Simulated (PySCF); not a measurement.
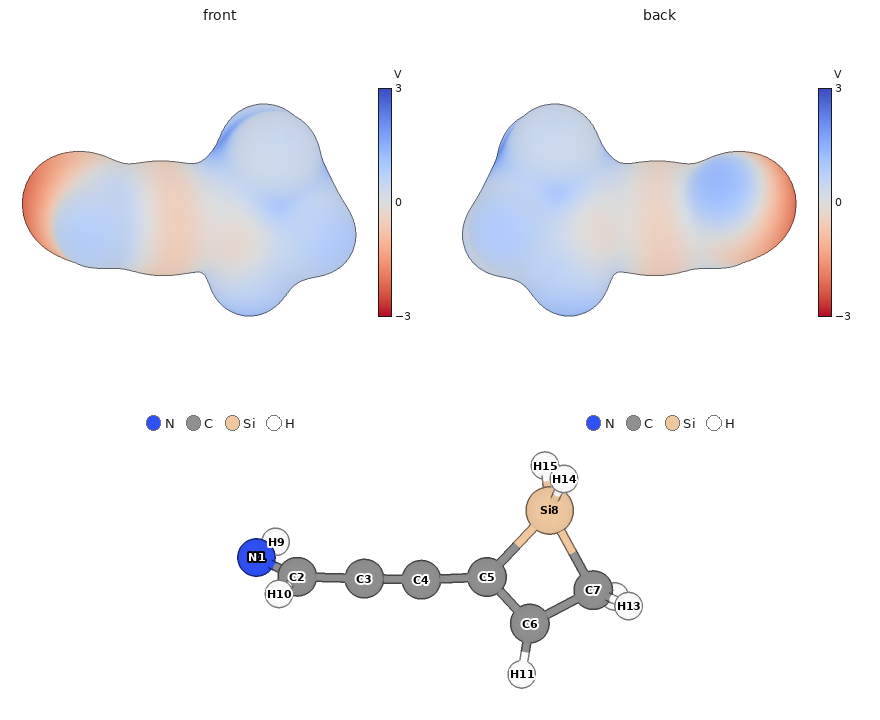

Figure. C6H7NSi (SMILES [H]/N=C\C#CC1=CC[SiH2]1). The molecular electrostatic potential painted on the density surface at 0.002 e/bohr³, seen from the front and from behind; the colour scale runs from red (negative) to blue (positive). The bare structure is drawn below in the same view.

Geometry: GFN2-xTB.

Theory: CAM-B3LYP/def2-SVPD, SCF density, gas phase (PySCF 2.14.0).

Input

```
{"job": {"kind": "uv", "xc": "CAM-B3LYP", "basis": "def2-SVPD", "nstates": 8, "ntriplets": 3}, "charge": 0, "multiplicity": 1}
N      4.269606     0.483654     0.198508
C      3.388922     0.508900    -0.708490
C      2.005587     0.275111    -0.556942
C      0.836504     0.031747    -0.336955
C     -0.517223    -0.146876    -0.091540
C     -1.334796    -1.182125    -0.357793
C     -2.685909    -0.774426     0.159858
Si    -1.899160     0.894593     0.718000
H      3.909688     0.269509     1.128887
H      3.728195     0.733652    -1.718201
H     -1.097693    -2.122176    -0.832817
H     -3.060120    -1.436216     0.941274
H     -3.448013    -0.735994    -0.618694
H     -2.316698     2.090269    -0.008944
H     -1.783304     1.118366     2.156478
```

Run with:

```sh
OMP_NUM_THREADS=1 python probes_run.py task.json out
```

Which sites attract a positive test charge, and which a negative one?

A positive charge is drawn to the negative regions and a negative charge to the positive ones. The most negative region (about −2.0 V, or −46 kcal/mol for a unit charge) lies over N1, the most positive (about +1.7 V, or +39 kcal/mol for a unit charge) over Si8. N1 is a likely acceptor of a hydrogen bond.

Cost: the TDDFT CAM-B3LYP/def2-SVPD run behind this (15 atoms in its input) took 54 s (wall time) on one thread of Arm Neoverse V2, with a peak memory of 1 GiB. The host was shared with other jobs, which can slow a run.
